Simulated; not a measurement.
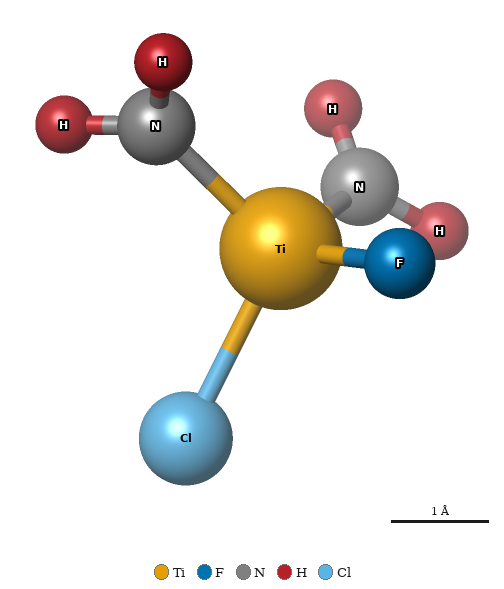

Fig. 1: The input geometry (ball-and-stick view, seen at a tilt). Sticks mark near contacts. Bond lengths as drawn: Cl–Ti 2.23 Å, F–Ti 1.76 Å, H–N 1.02 to 1.03 Å and N–Ti 1.86 to 1.87 Å.

# Run report: TiN2H4ClF, molecular dynamics (part 1 of 3)

- system: TiN2H4ClF
- method: RKS PBE/def2-SVP

It belongs to a series of runs on one base structure; here: dynamics from the start.

**Input**
```yaml
crystal:
  periodic: [false, false, false]
  atoms:
    - { symbol: Ti, position_ang: [0.015811, 0.030641, 0.001694] }
    - { symbol: F, position_ang: [0.159674, 0.033235, 1.756695] }
    - { symbol: "N", position_ang: [1.733721, 0.008587, -0.740049] }
    - { symbol: H, position_ang: [2.433763, -0.694335, -0.471693] }
    - { symbol: H, position_ang: [2.123916, 0.647128, -1.439665] }
    - { symbol: "N", position_ang: [-0.79507, 1.595, -0.608681] }
    - { symbol: H, position_ang: [-1.274232, 1.670206, -1.513886] }
    - { symbol: H, position_ang: [-0.972704, 2.43381, -0.043386] }
    - { symbol: Cl, position_ang: [-1.124481, -1.749673, -0.722329] }
basis:
  gaussian: { orbitals: def2-SVP }
hamiltonian:
  xc: pbe
md:
  timestep: 0.5
  n_steps: 166
  ensemble: nvt_nose_hoover
  temperature: 1000.0
  initial_velocities: maxwell_boltzmann
  seed: 456093
  nose_hoover: { tau: 100.0, chain_length: 5 }
```

Hardware: 4 threads of Arm Neoverse V2, 24 GiB of memory available, shared host.

Run as:
```bash
dft run input.yaml --threads 4 --pin off --max-ram 5120MiB --backend cpu --events-out ev --progress --plain --runs-dir out
```

**The program's output**
```
Engine: dft, aarch64-unknown-linux-gnu
Functional definition: PBE
  parameter kappa = 0.804
  parameter beta = 0.06672455060314922
  exchange = pbe_x(kappa = kappa, mu = beta*pi^2/3)
  correlation = pbe_c(beta = beta)
1299 factors; their error is unknown
mean field evaluation 1: about -41359.0950 eV, gradient 9.6e1 eV
mean field evaluation 2: about -41035.8640 eV, gradient 3.8e2 eV
mean field evaluation 4: about -41355.6769 eV, gradient 1.1e2 eV
mean field evaluation 8: about -41377.5893 eV, gradient 1.8e0 eV
mean field evaluation 16: about -41377.5437 eV, gradient 3.3e-4 eV
mean field -41377.54370314 eV, -1520.5966843839 hartree, gradient 5.9e-5 eV, S^2 0.000000; 0 other end points of the search recorded, 0 dependent functions left out
the calculation of the forces begins
reference -41377.54380730 eV, -1520.5966882116 hartree; 33, 33 occupied and 78, 78 virtual orbitals, 1299 factors
md step     0: t =     0.00 fs  T =  1000.0 K  F+E_penalty+E_count = -41377.54370314 eV  E_kin = 0.904820 eV  conserved = -41376.63888315 eV  (31 SCF iters)
these checks for a lower state are left out or cut short: starts, cluster_reference, orbital_swaps, neighbouring_geometries, increment
1299 factors; their error is unknown
mean field -41377.53802012 eV, -1520.5964755367 hartree, gradient 1.4e-5 eV, S^2 0.000000; 0 other end points of the search recorded, 0 dependent functions left out
the calculation of the forces begins
reference -41377.53812416 eV, -1520.5964793601 hartree; 33, 33 occupied and 78, 78 virtual orbitals, 1299 factors
md step     1: t =     0.50 fs  T =   993.9 K  F+E_penalty+E_count = -41377.53802012 eV  E_kin = 0.899304 eV  conserved = -41376.63871566 eV  (33 SCF iters)
[... from here on the SCF iterations and repeated set-up lines of each step are left out, up to the last step ...]
md step     2: t =     1.00 fs  T =   977.9 K  F+E_penalty+E_count = -41377.52321895 eV  E_kin = 0.884796 eV  conserved = -41376.63842349 eV  (33 SCF iters)
md step     3: t =     1.50 fs  T =   956.6 K  F+E_penalty+E_count = -41377.50367897 eV  E_kin = 0.865548 eV  conserved = -41376.63813254 eV  (33 SCF iters)
md step     4: t =     2.00 fs  T =   934.9 K  F+E_penalty+E_count = -41377.48388554 eV  E_kin = 0.845948 eV  conserved = -41376.63794210 eV  (33 SCF iters)
md step     5: t =     2.50 fs  T =   916.2 K  F+E_penalty+E_count = -41377.46685910 eV  E_kin = 0.828973 eV  conserved = -41376.63789727 eV  (33 SCF iters)
md step     6: t =     3.00 fs  T =   901.2 K  F+E_penalty+E_count = -41377.45340510 eV  E_kin = 0.815438 eV  conserved = -41376.63798686 eV  (33 SCF iters)
md step     7: t =     3.50 fs  T =   888.7 K  F+E_penalty+E_count = -41377.44223388 eV  E_kin = 0.804104 eV  conserved = -41376.63816243 eV  (33 SCF iters)
md step     8: t =     4.00 fs  T =   875.7 K  F+E_penalty+E_count = -41377.43069851 eV  E_kin = 0.792390 eV  conserved = -41376.63835828 eV  (33 SCF iters)
md step     9: t =     4.50 fs  T =   859.2 K  F+E_penalty+E_count = -41377.41582927 eV  E_kin = 0.777395 eV  conserved = -41376.63850671 eV  (33 SCF iters)
md step    10: t =     5.00 fs  T =   836.6 K  F+E_penalty+E_count = -41377.39541486 eV  E_kin = 0.756967 eV  conserved = -41376.63854703 eV  (33 SCF iters)
md step    11: t =     5.50 fs  T =   807.5 K  F+E_penalty+E_count = -41377.36895382 eV  E_kin = 0.730643 eV  conserved = -41376.63844131 eV  (33 SCF iters)
md step    12: t =     6.00 fs  T =   773.8 K  F+E_penalty+E_count = -41377.33821548 eV  E_kin = 0.700185 eV  conserved = -41376.63819949 eV  (33 SCF iters)
md step    13: t =     6.50 fs  T =   739.7 K  F+E_penalty+E_count = -41377.30701299 eV  E_kin = 0.669321 eV  conserved = -41376.63790495 eV  (33 SCF iters)
md step    14: t =     7.00 fs  T =   710.0 K  F+E_penalty+E_count = -41377.27987738 eV  E_kin = 0.642444 eV  conserved = -41376.63769613 eV  (33 SCF iters)
md step    15: t =     7.50 fs  T =   688.1 K  F+E_penalty+E_count = -41377.25995125 eV  E_kin = 0.622580 eV  conserved = -41376.63769259 eV  (33 SCF iters)
md step    16: t =     8.00 fs  T =   673.8 K  F+E_penalty+E_count = -41377.24722753 eV  E_kin = 0.609708 eV  conserved = -41376.63790612 eV  (33 SCF iters)
md step    17: t =     8.50 fs  T =   663.8 K  F+E_penalty+E_count = -41377.23840519 eV  E_kin = 0.600646 eV  conserved = -41376.63822142 eV  (33 SCF iters)
md step    18: t =     9.00 fs  T =   652.8 K  F+E_penalty+E_count = -41377.22862430 eV  E_kin = 0.590699 eV  conserved = -41376.63847043 eV  (33 SCF iters)
md step    19: t =     9.50 fs  T =   636.7 K  F+E_penalty+E_count = -41377.21399729 eV  E_kin = 0.576098 eV  conserved = -41376.63853645 eV  (33 SCF iters)
md step    20: t =    10.00 fs  T =   614.2 K  F+E_penalty+E_count = -41377.19340686 eV  E_kin = 0.555736 eV  conserved = -41376.63840781 eV  (33 SCF iters)
md step    21: t =    10.50 fs  T =   587.3 K  F+E_penalty+E_count = -41377.16873688 eV  E_kin = 0.531419 eV  conserved = -41376.63816172 eV  (34 SCF iters)
md step    22: t =    11.00 fs  T =   560.1 K  F+E_penalty+E_count = -41377.14373293 eV  E_kin = 0.506779 eV  conserved = -41376.63790939 eV  (34 SCF iters)
md step    23: t =    11.50 fs  T =   536.7 K  F+E_penalty+E_count = -41377.12230112 eV  E_kin = 0.485633 eV  conserved = -41376.63774213 eV  (34 SCF iters)
md step    24: t =    12.00 fs  T =   520.1 K  F+E_penalty+E_count = -41377.10707658 eV  E_kin = 0.470574 eV  conserved = -41376.63770131 eV  (34 SCF iters)
md step    25: t =    12.50 fs  T =   510.9 K  F+E_penalty+E_count = -41377.09873952 eV  E_kin = 0.462293 eV  conserved = -41376.63777844 eV  (34 SCF iters)
md step    26: t =    13.00 fs  T =   508.0 K  F+E_penalty+E_count = -41377.09610985 eV  E_kin = 0.459651 eV  conserved = -41376.63793387 eV  (34 SCF iters)
md step    27: t =    13.50 fs  T =   508.7 K  F+E_penalty+E_count = -41377.09675584 eV  E_kin = 0.460268 eV  conserved = -41376.63811707 eV  (34 SCF iters)
md step    28: t =    14.00 fs  T =   509.9 K  F+E_penalty+E_count = -41377.09780765 eV  E_kin = 0.461325 eV  conserved = -41376.63827788 eV  (34 SCF iters)
md step    29: t =    14.50 fs  T =   508.8 K  F+E_penalty+E_count = -41377.09679009 eV  E_kin = 0.460396 eV  conserved = -41376.63836717 eV  (34 SCF iters)
md step    30: t =    15.00 fs  T =   504.2 K  F+E_penalty+E_count = -41377.09241338 eV  E_kin = 0.456230 eV  conserved = -41376.63834375 eV  (34 SCF iters)
md step    31: t =    15.50 fs  T =   496.6 K  F+E_penalty+E_count = -41377.08520238 eV  E_kin = 0.449367 eV  conserved = -41376.63819285 eV  (34 SCF iters)
md step    32: t =    16.00 fs  T =   488.8 K  F+E_penalty+E_count = -41377.07765812 eV  E_kin = 0.442264 eV  conserved = -41376.63795619 eV  (34 SCF iters)
md step    33: t =    16.50 fs  T =   484.7 K  F+E_penalty+E_count = -41377.07353605 eV  E_kin = 0.438571 eV  conserved = -41376.63774125 eV  (34 SCF iters)
md step    34: t =    17.00 fs  T =   487.9 K  F+E_penalty+E_count = -41377.07616676 eV  E_kin = 0.441493 eV  conserved = -41376.63767583 eV  (34 SCF iters)
md step    35: t =    17.50 fs  T =   499.5 K  F+E_penalty+E_count = -41377.08653780 eV  E_kin = 0.451961 eV  conserved = -41376.63781967 eV  (34 SCF iters)
md step    36: t =    18.00 fs  T =   517.0 K  F+E_penalty+E_count = -41377.10242806 eV  E_kin = 0.467822 eV  conserved = -41376.63810809 eV  (34 SCF iters)
md step    37: t =    18.50 fs  T =   535.8 K  F+E_penalty+E_count = -41377.11939557 eV  E_kin = 0.484789 eV  conserved = -41376.63838926 eV  (34 SCF iters)
md step    38: t =    19.00 fs  T =   551.1 K  F+E_penalty+E_count = -41377.13305564 eV  E_kin = 0.498610 eV  conserved = -41376.63852942 eV  (33 SCF iters)
md step    39: t =    19.50 fs  T =   560.4 K  F+E_penalty+E_count = -41377.14111930 eV  E_kin = 0.507030 eV  conserved = -41376.63849239 eV  (34 SCF iters)
md step    40: t =    20.00 fs  T =   564.1 K  F+E_penalty+E_count = -41377.14400155 eV  E_kin = 0.510401 eV  conserved = -41376.63833819 eV  (34 SCF iters)
md step    41: t =    20.50 fs  T =   564.6 K  F+E_penalty+E_count = -41377.14396754 eV  E_kin = 0.510888 eV  conserved = -41376.63816440 eV  (34 SCF iters)
md step    42: t =    21.00 fs  T =   564.8 K  F+E_penalty+E_count = -41377.14366043 eV  E_kin = 0.511058 eV  conserved = -41376.63804680 eV  (34 SCF iters)
md step    43: t =    21.50 fs  T =   566.7 K  F+E_penalty+E_count = -41377.14491559 eV  E_kin = 0.512717 eV  conserved = -41376.63801399 eV  (34 SCF iters)
md step    44: t =    22.00 fs  T =   570.7 K  F+E_penalty+E_count = -41377.14827195 eV  E_kin = 0.516416 eV  conserved = -41376.63805662 eV  (34 SCF iters)
md step    45: t =    22.50 fs  T =   576.4 K  F+E_penalty+E_count = -41377.15307440 eV  E_kin = 0.521525 eV  conserved = -41376.63814949 eV  (34 SCF iters)
md step    46: t =    23.00 fs  T =   582.0 K  F+E_penalty+E_count = -41377.15785423 eV  E_kin = 0.526603 eV  conserved = -41376.63826655 eV  (34 SCF iters)
md step    47: t =    23.50 fs  T =   585.6 K  F+E_penalty+E_count = -41377.16075711 eV  E_kin = 0.529820 eV  conserved = -41376.63838266 eV  (33 SCF iters)
md step    48: t =    24.00 fs  T =   585.1 K  F+E_penalty+E_count = -41377.15996882 eV  E_kin = 0.529387 eV  conserved = -41376.63846913 eV  (34 SCF iters)
md step    49: t =    24.50 fs  T =   579.2 K  F+E_penalty+E_count = -41377.15419207 eV  E_kin = 0.524040 eV  conserved = -41376.63849094 eV  (34 SCF iters)
md step    50: t =    25.00 fs  T =   567.6 K  F+E_penalty+E_count = -41377.14318681 eV  E_kin = 0.513564 eV  conserved = -41376.63841881 eV  (34 SCF iters)
md step    51: t =    25.50 fs  T =   551.7 K  F+E_penalty+E_count = -41377.12818825 eV  E_kin = 0.499188 eV  conserved = -41376.63825316 eV  (34 SCF iters)
md step    52: t =    26.00 fs  T =   534.4 K  F+E_penalty+E_count = -41377.11183311 eV  E_kin = 0.483491 eV  conserved = -41376.63804899 eV  (34 SCF iters)
md step    53: t =    26.50 fs  T =   518.9 K  F+E_penalty+E_count = -41377.09728112 eV  E_kin = 0.469538 eV  conserved = -41376.63790316 eV  (34 SCF iters)
md step    54: t =    27.00 fs  T =   507.8 K  F+E_penalty+E_count = -41377.08674354 eV  E_kin = 0.459459 eV  conserved = -41376.63789784 eV  (34 SCF iters)
md step    55: t =    27.50 fs  T =   501.0 K  F+E_penalty+E_count = -41377.08027611 eV  E_kin = 0.453312 eV  conserved = -41376.63803421 eV  (33 SCF iters)
md step    56: t =    28.00 fs  T =   496.3 K  F+E_penalty+E_count = -41377.07577828 eV  E_kin = 0.449088 eV  conserved = -41376.63822408 eV  (34 SCF iters)
md step    57: t =    28.50 fs  T =   490.7 K  F+E_penalty+E_count = -41377.07030319 eV  E_kin = 0.443953 eV  conserved = -41376.63835518 eV  (34 SCF iters)
md step    58: t =    29.00 fs  T =   481.7 K  F+E_penalty+E_count = -41377.06174393 eV  E_kin = 0.435856 eV  conserved = -41376.63836801 eV  (32 SCF iters)
md step    59: t =    29.50 fs  T =   469.1 K  F+E_penalty+E_count = -41377.04977443 eV  E_kin = 0.424453 eV  conserved = -41376.63827866 eV  (33 SCF iters)
md step    60: t =    30.00 fs  T =   454.2 K  F+E_penalty+E_count = -41377.03566888 eV  E_kin = 0.410955 eV  conserved = -41376.63814576 eV  (33 SCF iters)
md step    61: t =    30.50 fs  T =   439.1 K  F+E_penalty+E_count = -41377.02144565 eV  E_kin = 0.397323 eV  conserved = -41376.63802588 eV  (33 SCF iters)
md step    62: t =    31.00 fs  T =   426.0 K  F+E_penalty+E_count = -41377.00899047 eV  E_kin = 0.385409 eV  conserved = -41376.63795227 eV  (34 SCF iters)
md step    63: t =    31.50 fs  T =   416.0 K  F+E_penalty+E_count = -41376.99950378 eV  E_kin = 0.376405 eV  conserved = -41376.63793666 eV  (34 SCF iters)
md step    64: t =    32.00 fs  T =   409.6 K  F+E_penalty+E_count = -41376.99327824 eV  E_kin = 0.370608 eV  conserved = -41376.63797839 eV  (34 SCF iters)
md step    65: t =    32.50 fs  T =   406.1 K  F+E_penalty+E_count = -41376.98969909 eV  E_kin = 0.367416 eV  conserved = -41376.63806638 eV  (33 SCF iters)
md step    66: t =    33.00 fs  T =   404.0 K  F+E_penalty+E_count = -41376.98742202 eV  E_kin = 0.365510 eV  conserved = -41376.63817892 eV  (34 SCF iters)
md step    67: t =    33.50 fs  T =   401.4 K  F+E_penalty+E_count = -41376.98473273 eV  E_kin = 0.363210 eV  conserved = -41376.63828236 eV  (34 SCF iters)
md step    68: t =    34.00 fs  T =   396.8 K  F+E_penalty+E_count = -41376.98009019 eV  E_kin = 0.359014 eV  conserved = -41376.63833522 eV  (34 SCF iters)
md step    69: t =    34.50 fs  T =   389.3 K  F+E_penalty+E_count = -41376.97277115 eV  E_kin = 0.352232 eV  conserved = -41376.63830286 eV  (34 SCF iters)
md step    70: t =    35.00 fs  T =   379.6 K  F+E_penalty+E_count = -41376.96337569 eV  E_kin = 0.343460 eV  conserved = -41376.63818311 eV  (34 SCF iters)
md step    71: t =    35.50 fs  T =   369.7 K  F+E_penalty+E_count = -41376.95381016 eV  E_kin = 0.334553 eV  conserved = -41376.63802691 eV  (34 SCF iters)
md step    72: t =    36.00 fs  T =   362.3 K  F+E_penalty+E_count = -41376.94646837 eV  E_kin = 0.327814 eV  conserved = -41376.63792662 eV  (34 SCF iters)
md step    73: t =    36.50 fs  T =   358.8 K  F+E_penalty+E_count = -41376.94284381 eV  E_kin = 0.324667 eV  conserved = -41376.63795539 eV  (34 SCF iters)
md step    74: t =    37.00 fs  T =   358.8 K  F+E_penalty+E_count = -41376.94246425 eV  E_kin = 0.324655 eV  conserved = -41376.63810238 eV  (33 SCF iters)
md step    75: t =    37.50 fs  T =   359.9 K  F+E_penalty+E_count = -41376.94307466 eV  E_kin = 0.325624 eV  conserved = -41376.63827062 eV  (34 SCF iters)
md step    76: t =    38.00 fs  T =   359.3 K  F+E_penalty+E_count = -41376.94207728 eV  E_kin = 0.325085 eV  conserved = -41376.63835128 eV  (34 SCF iters)
md step    77: t =    38.50 fs  T =   355.6 K  F+E_penalty+E_count = -41376.93814530 eV  E_kin = 0.321743 eV  conserved = -41376.63830817 eV  (33 SCF iters)
md step    78: t =    39.00 fs  T =   349.3 K  F+E_penalty+E_count = -41376.93180449 eV  E_kin = 0.316071 eV  conserved = -41376.63818879 eV  (34 SCF iters)
md step    79: t =    39.50 fs  T =   342.3 K  F+E_penalty+E_count = -41376.92476452 eV  E_kin = 0.309699 eV  conserved = -41376.63807271 eV  (34 SCF iters)
md step    80: t =    40.00 fs  T =   336.3 K  F+E_penalty+E_count = -41376.91874758 eV  E_kin = 0.304295 eV  conserved = -41376.63801085 eV  (34 SCF iters)
md step    81: t =    40.50 fs  T =   332.4 K  F+E_penalty+E_count = -41376.91468943 eV  E_kin = 0.300793 eV  conserved = -41376.63800979 eV  (34 SCF iters)
md step    82: t =    41.00 fs  T =   330.7 K  F+E_penalty+E_count = -41376.91259007 eV  E_kin = 0.299213 eV  conserved = -41376.63805141 eV  (34 SCF iters)
md step    83: t =    41.50 fs  T =   330.3 K  F+E_penalty+E_count = -41376.91176368 eV  E_kin = 0.298893 eV  conserved = -41376.63811549 eV  (34 SCF iters)
md step    84: t =    42.00 fs  T =   330.2 K  F+E_penalty+E_count = -41376.91115827 eV  E_kin = 0.298797 eV  conserved = -41376.63818700 eV  (34 SCF iters)
md step    85: t =    42.50 fs  T =   329.1 K  F+E_penalty+E_count = -41376.90961364 eV  E_kin = 0.297777 eV  conserved = -41376.63825301 eV  (34 SCF iters)
md step    86: t =    43.00 fs  T =   325.8 K  F+E_penalty+E_count = -41376.90608899 eV  E_kin = 0.294805 eV  conserved = -41376.63829771 eV  (34 SCF iters)
md step    87: t =    43.50 fs  T =   319.7 K  F+E_penalty+E_count = -41376.89992334 eV  E_kin = 0.289235 eV  conserved = -41376.63830248 eV  (34 SCF iters)
md step    88: t =    44.00 fs  T =   310.6 K  F+E_penalty+E_count = -41376.89111614 eV  E_kin = 0.281072 eV  conserved = -41376.63825498 eV  (34 SCF iters)
md step    89: t =    44.50 fs  T =   299.6 K  F+E_penalty+E_count = -41376.88048448 eV  E_kin = 0.271119 eV  conserved = -41376.63816538 eV  (34 SCF iters)
md step    90: t =    45.00 fs  T =   288.2 K  F+E_penalty+E_count = -41376.86946373 eV  E_kin = 0.260764 eV  conserved = -41376.63807652 eV  (34 SCF iters)
md step    91: t =    45.50 fs  T =   277.8 K  F+E_penalty+E_count = -41376.85943092 eV  E_kin = 0.251326 eV  conserved = -41376.63804771 eV  (34 SCF iters)
md step    92: t =    46.00 fs  T =   268.8 K  F+E_penalty+E_count = -41376.85081775 eV  E_kin = 0.243206 eV  conserved = -41376.63811108 eV  (34 SCF iters)
md step    93: t =    46.50 fs  T =   260.2 K  F+E_penalty+E_count = -41376.84266267 eV  E_kin = 0.235478 eV  conserved = -41376.63823215 eV  (34 SCF iters)
md step    94: t =    47.00 fs  T =   250.2 K  F+E_penalty+E_count = -41376.83313703 eV  E_kin = 0.226398 eV  conserved = -41376.63832499 eV  (35 SCF iters)
```

Run time: the PBE/def2-SVP dynamics run behind this (9 atoms in its input) took 3.8 min of wall time on 4 threads of Arm Neoverse V2. The machine was shared with other jobs. The program was a development build.
